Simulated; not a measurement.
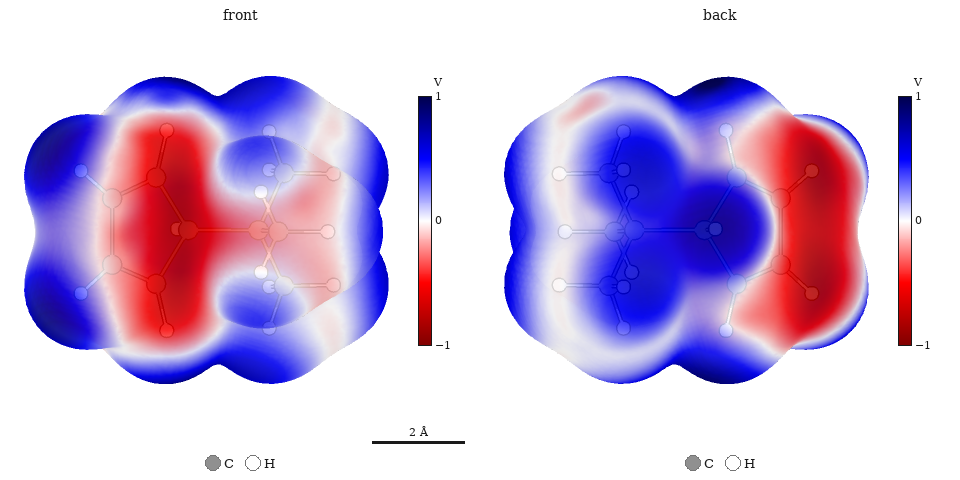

The picture shows: C9H14 (SMILES CC(C)(C)C1C=CC=C1). The electrostatic potential painted on the density surface at 0.002 e/bohr³, seen from the front and from behind; the colour scale runs from red (negative) to blue (positive).

Geometry: PBE0-D4/def2-TZVP.

Level of theory: RKS PBE0-D4/def2-TZVPP.

```xyz
23

C    -0.2616   -0.8360   -1.9110
C    -0.2456   -0.7387   -0.3880
C     1.0618   -1.3150    0.1466
C    -1.4208   -1.5404    0.1645
C    -0.3936    0.7450    0.0328
C     0.6761    1.6782   -0.4480
C     1.1619    2.3804    0.5857
C     0.4789    1.9659    1.8070
C    -0.4170    1.0147    1.5069
H     0.5935   -0.3247   -2.3580
H    -1.1744   -0.3996   -2.3269
H    -0.2198   -1.8829   -2.2236
H     1.9227   -0.7662   -0.2413
H     1.1649   -2.3622   -0.1507
H     1.0973   -1.2672    1.2371
H    -1.3642   -2.5779   -0.1758
H    -1.4248   -1.5519    1.2564
H    -2.3761   -1.1293   -0.1748
H    -1.3533    1.0937   -0.3855
H     0.9780    1.7723   -1.4818
H     1.9294    3.1423    0.5359
H     0.6688    2.3773    2.7903
H    -1.0821    0.5220    2.2023
```

**Where is the surface potential most negative and most positive?**

The most negative region (about −0.8 V) lies over the π face of C6, C7, C8 and C9, the most positive (about +0.9 V) over H20 and H23.

Time and hardware: the PBE0-D4/def2-TZVPP single point behind this (23 atoms in its input) needed 13 s on one NVIDIA H100 GPU, with 4 threads of AMD EPYC 7R13. Launch command: `dft run in.yaml --threads 4 --pin off --events-out ev --progress --plain --max-ram 66560MiB --backend cuda --devices 0, --max-vram 37GiB`. The host and GPU were shared, so the time is rough. The program was a development build.
